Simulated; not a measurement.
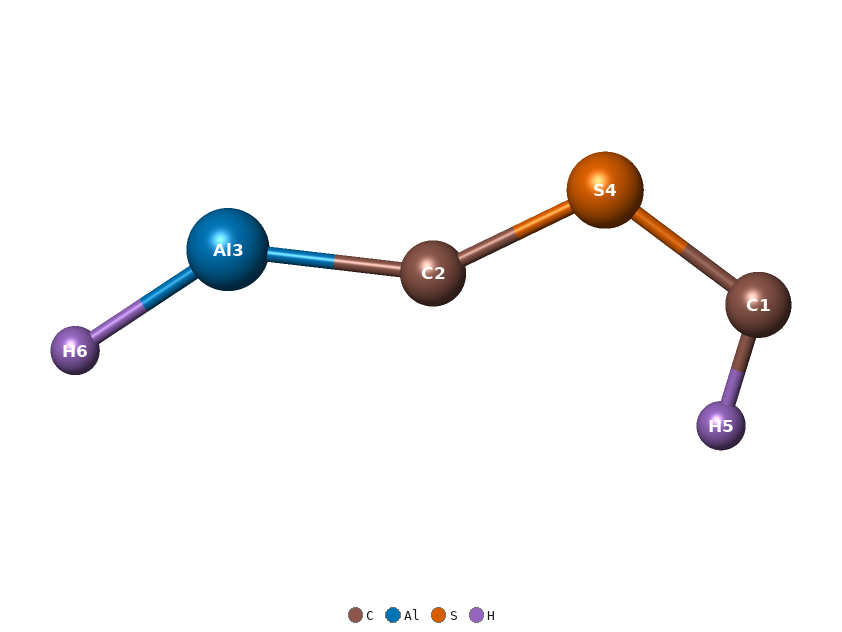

The species has charge −1 and is a spin singlet. Computed geometry: PBE0-D4/def2-TZVPD optimisation. No frequency run is at hand to confirm it as a minimum.

Describe the coordination of atom 3.

Al3 has 2 neighbours (C2 at 1.77, H6 at 1.60 Å); the arrangement is bent.

Describe the coordination of atom 1.

C1 has 2 neighbours (S4 at 1.63, H5 at 1.11 Å); the arrangement is bent.

How are the neighbours of atom 2 arranged?

C2 has 2 neighbours (Al3 at 1.77, S4 at 1.67 Å); the arrangement is bent.

Describe the coordination of atom 4.

S4 has 2 neighbours (C1 at 1.63, C2 at 1.67 Å); the arrangement is bent.

What is the dihedral angle Al3–C2–S4–C1?

180° in size, that is anti.

Cost: the PBE0-D4/def2-TZVPD run behind this (6 atoms in its input) took 17 s (wall time) on 2 threads of Intel Xeon 6975P-C. The host was shared, so the time is rough. The program was a development build.
